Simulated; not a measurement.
## CH6AlCl: geometry relaxation

The run: geometry relaxation of CH6AlCl. Method and program: RKS B3LYP-D4/cc-pVDZ.

The input holds or restrains some coordinates. It belongs to a series of runs on one base structure; here: pulled along the bonds that form and break, towards end B. Figures and captions count atoms from 1; the log counts them from 0 in places.

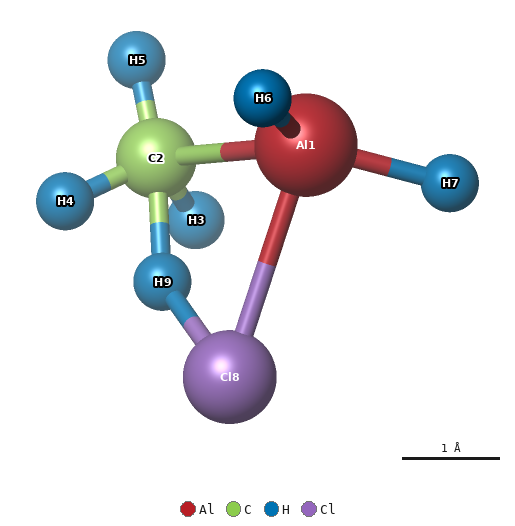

**Figure 1.** The starting structure (ball-and-stick view, seen at a tilt; atoms are numbered from 1 in the order of the input). Sticks mark near contacts. Bond lengths as drawn: Al–C 2.32 Å, Al–Cl 2.53 Å, Al–H 1.56 Å, Cl–H 1.63 Å and C–H 1.11 to 1.36 Å.

Results in brief:

| quantity | value |
| --- | --- |
| outcome | converged under the restraints of the input |
| total energy | −20257.2696 eV |
| mean-field energy | −20257.0513 eV |
| largest force (length of the vector) at the end, held atoms and coordinates included | 0.740 eV/Å |
| hardware | 1 thread of Arm Neoverse V1, 24 GiB of memory available, shared host |
| wall time | 38 s |
| peak memory | 0.15 GiB |

Input file:
```yaml
crystal:
  periodic: [false, false, false]
  atoms:
    - { symbol: Al, position_ang: [0.0, 0.0, 0.0] }
    - { symbol: C, position_ang: [0.0, 0.0, 2.32] }
    - { symbol: H, position_ang: [-0.9996, -0.3092, 2.6905] }
    - { symbol: H, position_ang: [0.7676, -0.7111, 2.6905] }
    - { symbol: H, position_ang: [0.232, 1.0203, 2.6905] }
    - { symbol: H, position_ang: [1.351, 0.0, -0.78] }
    - { symbol: H, position_ang: [-1.351, 0.0, -0.78] }
    - { symbol: Cl, position_ang: [-0.324, -2.379, 0.7978] }
    - { symbol: H, position_ang: [-0.1783, -1.3093, 2.015] }
basis:
  gaussian: { orbitals: cc-pVDZ }
hamiltonian:
  xc: b3lyp
  dispersion: d4
relax:
  f_tol: 0.15
  max_steps: 25
  restrain:
    - { distance: [0, 7], at: 2.23, k: 30.0 }
    - { distance: [8, 1], at: 1.11, k: 30.0 }
    - { distance: [0, 1], at: 3.17, k: 30.0 }
    - { distance: [8, 7], at: 2.57, k: 30.0 }
```

Launched with:
```bash
dft run input.yaml --threads 1 --pin off --max-ram 2048MiB --backend cpu --events-out ev --progress --plain --runs-dir out
```

What the program printed:
```
The last accepted step is kept in [file] (removed where the run ends without a failure and the disk answers)
Engine: dft, aarch64-unknown-linux-gnu
Functional definition: B3LYP
  parameter a0 = 0.2
  parameter ax = 0.72
  parameter ac = 0.81
  exchange = (1 - a0 - ax)*slater_x + ax*b88_x + a0*exact_x
  correlation = (1 - ac)*vwn_rpa_c + ac*lyp_c
884 factors; integrals over basis functions are off by at most 3.7e-4 eV
mean field evaluation 1: about -20249.0215 eV, gradient 4.4e1 eV
mean field evaluation 2: about -20245.1681 eV, gradient 5.4e1 eV
mean field evaluation 4: about -20253.9489 eV, gradient 2.4e0 eV
mean field evaluation 8: about -20253.9796 eV, gradient 1.0e-1 eV
mean field evaluation 16: about -20253.9796 eV, gradient 3.7e-5 eV
mean field -20253.97958278 eV, -744.3200210266 hartree, gradient 3.7e-5 eV, S^2 0.000000; 0 other end points of the search recorded, 0 dependent functions left out
the calculation of the forces begins
reference -20253.97983319 eV, -744.3200302290 hartree; 21, 21 occupied and 59, 59 virtual orbitals, 884 factors
relax step   1: F+E_penalty+E_count = -20254.23807469 eV  Δ(F+E_penalty+E_count) = +0.000e0 eV  max|allowed force component| = 2.239e0 eV/Å  E_restraint = 26.43585566 eV  max|allowed force component, restraints' pulls added| = 2.450e1 eV/Å  Δτ_max = 0.0000 Å  (24 SCF iters, accepted)
  distance Al 0 - Cl 7 = 2.5300 Å
  distance H 8 - C 1 = 1.3561 Å
  distance Al 0 - C 1 = 2.3200 Å
  distance H 8 - Cl 7 = 1.6270 Å
these checks for a lower state are left out or cut short: starts, cluster_reference, orbital_swaps, neighbouring_geometries, increment
884 factors; integrals over basis functions are off by at most 3.7e-4 eV
mean field -20253.16726021 eV, -744.2901687228 hartree, gradient 7.4e-5 eV, S^2 0.000000; 0 other end points of the search recorded, 0 dependent functions left out
[... from here on the field's lines of each further geometry are left out, up to the last ...]
relax step   2: F+E_penalty+E_count = -20253.41594997 eV  Δ(F+E_penalty+E_count) = +8.221e-1 eV  max|allowed force component| = 2.706e0 eV/Å  E_restraint = 10.45703256 eV  max|allowed force component, restraints' pulls added| = 1.556e1 eV/Å  Δτ_max = 0.1929 Å  (29 SCF iters, accepted)
relax step   3: F+E_penalty+E_count = -20253.30704379 eV  Δ(F+E_penalty+E_count) = +1.089e-1 eV  max|allowed force component| = 3.915e0 eV/Å  E_restraint = 2.16670176 eV  max|allowed force component, restraints' pulls added| = 7.157e0 eV/Å  Δτ_max = 0.1948 Å  (28 SCF iters, accepted)
relax step   4: F+E_penalty+E_count = -20254.74788769 eV  Δ(F+E_penalty+E_count) = -1.441e0 eV  max|allowed force component| = 4.197e0 eV/Å  E_restraint = 0.10481754 eV  max|allowed force component, restraints' pulls added| = 2.982e0 eV/Å  Δτ_max = 0.1945 Å  (27 SCF iters, accepted)
relax step   5: F+E_penalty+E_count = -20256.27441406 eV  Δ(F+E_penalty+E_count) = -1.527e0 eV  max|allowed force component| = 2.695e0 eV/Å  E_restraint = 0.01396926 eV  max|allowed force component, restraints' pulls added| = 2.949e0 eV/Å  Δτ_max = 0.1950 Å  (26 SCF iters, accepted)
relax step   6: F+E_penalty+E_count = -20257.05351149 eV  Δ(F+E_penalty+E_count) = -7.791e-1 eV  max|allowed force component| = 1.633e0 eV/Å  E_restraint = 0.02661203 eV  max|allowed force component, restraints' pulls added| = 2.143e0 eV/Å  Δτ_max = 0.1948 Å  (26 SCF iters, accepted)
relax step   7: F+E_penalty+E_count = -20257.20894748 eV  Δ(F+E_penalty+E_count) = -1.554e-1 eV  max|allowed force component| = 5.594e-1 eV/Å  E_restraint = 0.01297424 eV  max|allowed force component, restraints' pulls added| = 4.059e-1 eV/Å  Δτ_max = 0.1947 Å  (25 SCF iters, accepted)
relax step   8: F+E_penalty+E_count = -20257.24826268 eV  Δ(F+E_penalty+E_count) = -3.932e-2 eV  max|allowed force component| = 8.763e-1 eV/Å  E_restraint = 0.01155968 eV  max|allowed force component, restraints' pulls added| = 3.128e-1 eV/Å  Δτ_max = 0.2000 Å  (24 SCF iters, accepted)
relax step   9: F+E_penalty+E_count = -20257.27069976 eV  Δ(F+E_penalty+E_count) = -2.244e-2 eV  max|allowed force component| = 6.320e-1 eV/Å  E_restraint = 0.01508349 eV  max|allowed force component, restraints' pulls added| = 2.297e-1 eV/Å  Δτ_max = 0.1719 Å  (22 SCF iters, accepted)
relax step  10: F+E_penalty+E_count = -20257.26920413 eV  Δ(F+E_penalty+E_count) = +1.496e-3 eV  max|allowed force component| = 6.301e-1 eV/Å  E_restraint = 0.01353725 eV  max|allowed force component, restraints' pulls added| = 2.113e-1 eV/Å  Δτ_max = 0.1279 Å  (22 SCF iters, accepted)
the calculation of the forces begins
reference -20257.05127753 eV, -744.4329037266 hartree; 21, 21 occupied and 59, 59 virtual orbitals, 884 factors
relax step  11: F+E_penalty+E_count = -20257.26930451 eV  Δ(F+E_penalty+E_count) = -1.004e-4 eV  max|allowed force component| = 6.904e-1 eV/Å  E_restraint = 0.01011522 eV  max|allowed force component, restraints' pulls added| = 1.756e-2 eV/Å  Δτ_max = 0.0294 Å  (23 SCF iters, accepted)
```

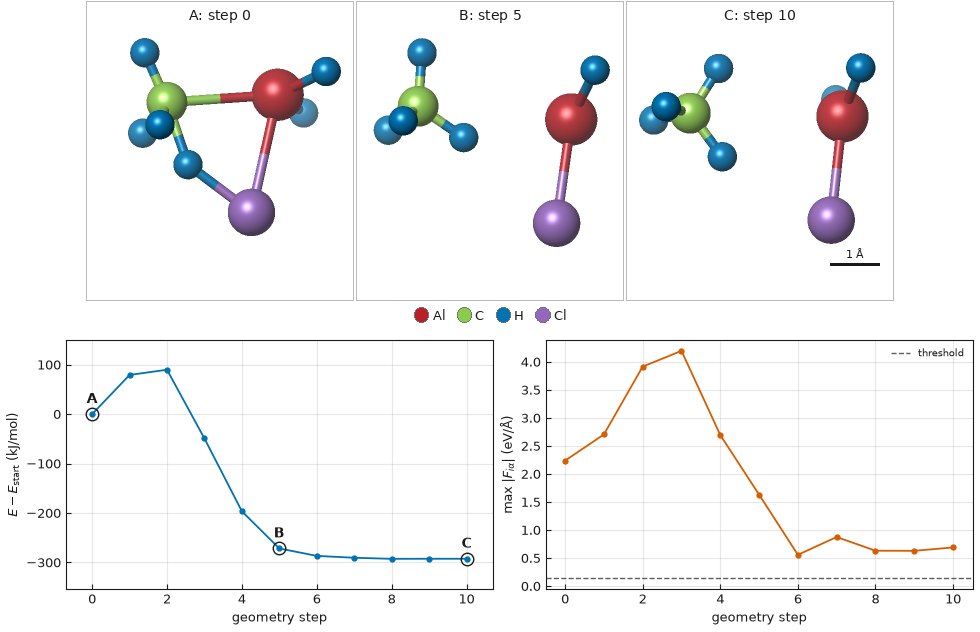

**Figure 2.** Frames of the restrained relaxation (ball-and-stick view, seen at a tilt) above the curves, on which the letters mark them (the first geometry is step 0 here and step 1 in the log).

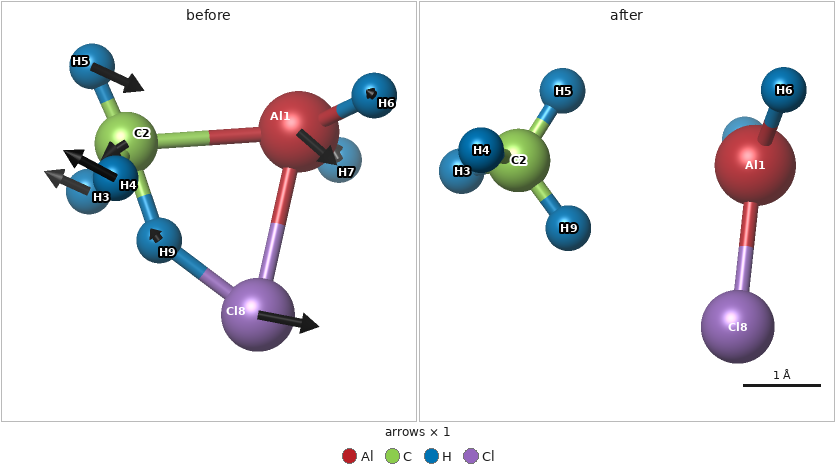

**Figure 3.** Before (left) and after (right) the restrained relaxation, at one scale (ball-and-stick view, seen at a tilt). The black arrows give the displacements, at true length. Over 10 geometry steps the energy falls by 292.5 kJ/mol. Largest force component: 2.2 eV/Å at the start, 0.69 eV/Å at the end. The atom that moves furthest after the best rigid fit is Cl8 (0.83 Å). By element the largest moves are Cl 0.83 Å, H 0.79 Å, Al 0.67 Å, C 0.42 Å. Among the contacts that change: Cl8–H9 1.627 → 2.579 Å, Al1–C2 2.320 → 3.166 Å, Al1–Cl8 2.530 → 2.206 Å, C2–H9 1.356 → 1.107 Å. Among the angles that change: H5–C2–H9 171.9° → 111.4°, H4–C2–H9 63.1° → 109.0°, H3–C2–H9 71.8° → 109.4°. (Atoms are counted from 1 in the order of the input.)

```
  distance Al 0 - Cl 7 = 2.2061 Å
  distance H 8 - C 1 = 1.1068 Å
  distance Al 0 - C 1 = 3.1660 Å
  distance H 8 - Cl 7 = 2.5787 Å
884 factors; integrals over basis functions are off by at most 4.6e-4 eV
mean field -20257.05100882 eV, -744.4328938517 hartree, gradient 6.7e-5 eV, S^2 0.000000; 1 other end points of the search recorded, 0 dependent functions left out
the calculation of the forces begins
reference -20257.05127753 eV, -744.4329037266 hartree; 21, 21 occupied and 59, 59 virtual orbitals, 884 factors
Total energy: -20257.26957322 eV, -744.4409259454 hartree
Atom 0 at    -0.056133    -0.456453    -0.468746 Å, force    -0.060681    -0.690378     0.258390 eV/Å
Atom 1 at    -0.043151    -0.215107     2.688004 Å, force    -0.005862    -0.082095    -0.154932 eV/Å
Atom 2 at    -0.956472    -0.024783     3.268816 Å, force    -0.000436    -0.003012    -0.002308 eV/Å
Atom 3 at     0.822113    -0.324310     3.356872 Å, force    -0.001002    -0.004496     0.003621 eV/Å
Atom 4 at     0.140381     0.653146     2.029265 Å, force    -0.005313     0.007464    -0.003789 eV/Å
Atom 5 at     1.410394     0.090754    -0.655989 Å, force    -0.000187    -0.001735    -0.002388 eV/Å
Atom 6 at    -1.401327     0.343177    -0.658293 Å, force     0.000081     0.001075     0.002229 eV/Å
Atom 7 at    -0.251268    -2.607518    -0.019684 Å, force     0.054139     0.556775    -0.349194 eV/Å
Atom 8 at    -0.166838    -1.147206     2.104055 Å, force     0.019262     0.216403     0.248371 eV/Å
Dipole moment:     0.035874     0.392396     0.077236 e Å
```

Trajectory as extended XYZ (Å, eV, eV/Å), 11 frames, from step=1 to step=11:
```
9
Properties=species:S:1:pos:R:3:forces:R:3 step=1 energy=-20254.23808
Al    0.0000    0.0000    0.0000   -0.2231  -1.2893   1.6237
C     0.0000    0.0000    2.3200   -0.2863   1.0706  -1.4543
H    -0.9996   -0.3092    2.6905   -0.0745   0.5576   0.4083
H     0.7676   -0.7111    2.6905    0.5325   0.4931   0.6552
H     0.2320    1.0203    2.6905    0.0143  -0.4894   0.2055
H     1.3510    0.0000   -0.7800    0.4320   0.2808   0.0963
H    -1.3510    0.0000   -0.7800   -0.3848   0.5399   0.0259
Cl   -0.3240   -2.3790    0.7978    0.1086   0.0611   0.6781
H    -0.1783   -1.3093    2.0150   -0.1188  -1.2245  -2.2385
9
Properties=species:S:1:pos:R:3:forces:R:3 step=2 energy=-20253.41595
Al   -0.0125   -0.1133   -0.1555   -0.0894  -1.9312   2.1625
C    -0.0041   -0.0013    2.4774   -0.5714  -0.5110  -2.2889
H    -1.0189   -0.3063    2.7134   -0.7748   0.4131   1.4647
H     0.7873   -0.7138    2.7163    1.0741   0.0311   1.7603
H     0.2365    1.0305    2.7120    0.1969   0.0515  -0.1115
H     1.3682    0.0027   -0.7886    0.8174   0.3766  -0.1254
H    -1.3717    0.0069   -0.7920   -1.0154   0.7172  -0.3496
Cl   -0.3282   -2.4214    0.6167    0.2360   0.4611   0.1934
H    -0.1589   -1.1724    2.1446    0.1264   0.3916  -2.7056
9
Properties=species:S:1:pos:R:3:forces:R:3 step=3 energy=-20253.30704
Al   -0.0238   -0.2543   -0.2814   -0.0076  -2.1166   1.5447
C    -0.0105   -0.0037    2.6144   -0.2352  -0.2313  -0.7837
H    -1.0415   -0.2985    2.7608   -0.9396   0.4349   2.1560
H     0.8114   -0.7153    2.7699    1.0403   0.1779   2.5207
H     0.2415    1.0406    2.7023    0.2085   0.1740  -0.8659
H     1.3878    0.0127   -0.7918    0.7369   0.4129  -0.0722
H    -1.3990    0.0260   -0.8021   -1.0749   0.8505  -0.3536
Cl   -0.3273   -2.4568    0.4252    0.2983   0.5091  -0.2306
H    -0.1410   -1.0390    2.2471   -0.0267  -0.2115  -3.9152
9
Properties=species:S:1:pos:R:3:forces:R:3 step=4 energy=-20254.74789
Al   -0.0346   -0.4116   -0.3853   -0.1196  -1.2202   0.5315
C    -0.0089    0.0024    2.7063   -0.1844  -1.8452   0.1579
H    -1.0532   -0.2743    2.9100   -0.1039   0.7217   2.2464
H     0.8282   -0.6991    2.9355    0.2125   0.8997   2.5881
H     0.2426    1.0558    2.6518    0.0785  -0.0524  -1.1730
H     1.4115    0.0353   -0.7853    0.1389   0.1612   0.1158
H    -1.4370    0.0787   -0.8106   -0.3066   0.5447  -0.0507
Cl   -0.3180   -2.5314    0.2458    0.2583   0.3089  -0.2192
H    -0.1329   -0.9441    2.1761    0.0263   0.4816  -4.1968
9
Properties=species:S:1:pos:R:3:forces:R:3 step=5 energy=-20256.27441
Al   -0.0442   -0.4825   -0.4188   -0.1354  -0.8176   0.1231
C    -0.0096   -0.0191    2.7302   -0.2004  -2.6955  -0.2030
H    -1.0468   -0.2486    3.0620    0.6165   0.6657   1.3276
H     0.8298   -0.6672    3.1073   -0.5340   1.1038   1.4335
H     0.2392    1.0394    2.6013   -0.0414  -0.2850  -0.6999
H     1.4110    0.0409   -0.7734   -0.1066   0.0002   0.1839
H    -1.4455    0.1107   -0.8090    0.0016   0.3034   0.0783
Cl   -0.3109   -2.6026    0.1441    0.2237   0.3606  -0.2129
H    -0.1253   -0.8593    2.0006    0.1760   1.3642  -2.0305
9
Properties=species:S:1:pos:R:3:forces:R:3 step=6 energy=-20257.05351
Al   -0.0561   -0.5278   -0.4349   -0.1369  -0.6380  -0.0765
C    -0.0130   -0.0677    2.7209   -0.1651  -1.6326  -0.2624
H    -1.0152   -0.2229    3.1860    0.6507   0.3451   0.2570
H     0.8093   -0.6226    3.2427   -0.5652   0.6771   0.2208
H     0.2293    0.9944    2.5555   -0.0653  -0.2916  -0.2392
H     1.3987    0.0358   -0.7457   -0.1444  -0.0683   0.1697
H    -1.4433    0.1439   -0.7937    0.1014   0.1263   0.1200
Cl   -0.2956   -2.6587    0.0818    0.1748   0.4570  -0.2414
H    -0.1164   -0.7625    1.8317    0.1499   1.0251   0.0520
9
Properties=species:S:1:pos:R:3:forces:R:3 step=7 energy=-20257.20895
Al   -0.0766   -0.5590   -0.4821   -0.0929  -0.4232   0.3393
C    -0.0208   -0.1139    2.6636    0.0067  -0.3960   0.5147
H    -0.9676   -0.1860    3.2354    0.2046   0.1946  -0.1845
H     0.7934   -0.5299    3.2974   -0.1902   0.3141  -0.2446
H     0.1949    0.9300    2.3749   -0.0485  -0.2522  -0.0373
H     1.3882    0.0385   -0.6158   -0.1144  -0.1146  -0.0516
H    -1.4311    0.2512   -0.6869    0.1468  -0.1387  -0.0270
Cl   -0.2643   -2.6963    0.0392    0.0616   0.5594  -0.3969
H    -0.1183   -0.8230    1.8185    0.0262   0.2566   0.0878
9
Properties=species:S:1:pos:R:3:forces:R:3 step=8 energy=-20257.24826
Al   -0.0606   -0.5004   -0.4616   -0.1045  -0.8763   0.3026
C    -0.0340   -0.1483    2.6775    0.0261  -0.2358  -0.0654
H    -0.9501   -0.1073    3.2887    0.0536   0.1320  -0.1145
H     0.8125   -0.4615    3.3152   -0.0655   0.1847  -0.1628
H     0.1698    0.8300    2.2036   -0.0222  -0.1205   0.1784
H     1.3975    0.0447   -0.6169    0.1363   0.0830  -0.0314
H    -1.4155    0.2585   -0.6640   -0.0958   0.1087  -0.0290
Cl   -0.2457   -2.6569   -0.0179    0.0624   0.5592  -0.3387
H    -0.1762   -0.9471    1.9197    0.0096   0.1650   0.2609
9
Properties=species:S:1:pos:R:3:forces:R:3 step=9 energy=-20257.27070
Al   -0.0555   -0.4802   -0.4639   -0.0560  -0.6320   0.2460
C    -0.0430   -0.1898    2.6860   -0.0213  -0.0670  -0.1788
H    -0.9461   -0.0413    3.2961    0.0495   0.0539  -0.0117
H     0.8303   -0.3906    3.3240   -0.0265   0.0577  -0.0103
H     0.1484    0.7182    2.0851   -0.0126  -0.0153   0.0920
H     1.4064    0.0843   -0.6348    0.0041  -0.0057  -0.0035
H    -1.4049    0.3103   -0.6649    0.0013  -0.0043   0.0027
Cl   -0.2352   -2.6293   -0.0203    0.0483   0.5109  -0.3344
H    -0.2029   -1.0698    2.0371    0.0132   0.1018   0.1980
9
Properties=species:S:1:pos:R:3:forces:R:3 step=10 energy=-20257.26920
Al   -0.0570   -0.4551   -0.4692   -0.0480  -0.6301   0.2417
C    -0.0428   -0.2177    2.6897   -0.0106  -0.1532  -0.1642
H    -0.9516   -0.0037    3.2765    0.0983  -0.0237  -0.0780
H     0.8282   -0.3282    3.3590   -0.1162   0.0372  -0.1165
H     0.1442    0.6371    2.0066   -0.0090  -0.0996   0.1126
H     1.4086    0.1054   -0.6486   -0.0316  -0.0232   0.0011
H    -1.4048    0.3432   -0.6685    0.0253  -0.0237   0.0098
Cl   -0.2435   -2.6054   -0.0229    0.0510   0.5433  -0.3423
H    -0.1835   -1.1638    2.1217    0.0408   0.3730   0.3357
9
Properties=species:S:1:pos:R:3:forces:R:3 step=11 energy=-20257.26931
Al   -0.0561   -0.4565   -0.4687   -0.0607  -0.6904   0.2584
C    -0.0432   -0.2151    2.6880   -0.0059  -0.0821  -0.1549
H    -0.9565   -0.0248    3.2688   -0.0004  -0.0030  -0.0023
H     0.8221   -0.3243    3.3569   -0.0010  -0.0045   0.0036
H     0.1404    0.6531    2.0293   -0.0053   0.0075  -0.0038
H     1.4104    0.0908   -0.6560   -0.0002  -0.0017  -0.0024
H    -1.4013    0.3432   -0.6583    0.0001   0.0011   0.0022
Cl   -0.2513   -2.6075   -0.0197    0.0541   0.5568  -0.3492
H    -0.1668   -1.1472    2.1041    0.0193   0.2164   0.2484
```
